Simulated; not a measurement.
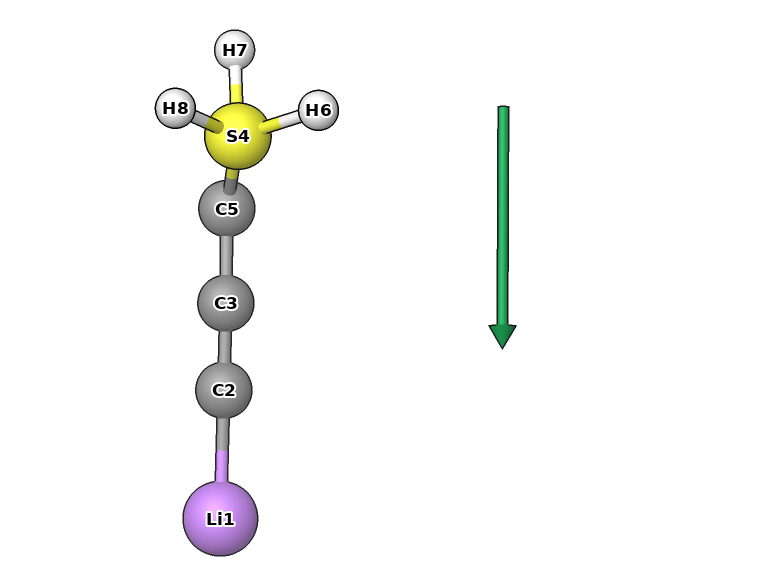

The arrow beside the molecule shows the direction of the dipole moment, from the negative to the positive end (its length means nothing). The computed structure is the end point of a PBE-D4/def2-SVP optimisation. No frequency run is at hand to confirm it as a minimum. Properties computed with RKS PBE-D4/def2-SVP.

Question: How large is the dipole moment?

Answer: 4.41 D; it points from the side of H7 to the side of Li1 (the outermost atoms at the two ends).

Cost: the run behind this (8 atoms in its input) needed 35 s of wall time on 2 threads of Intel Xeon Platinum 8259CL. The host was shared, so the time is rough. The program was a development build.
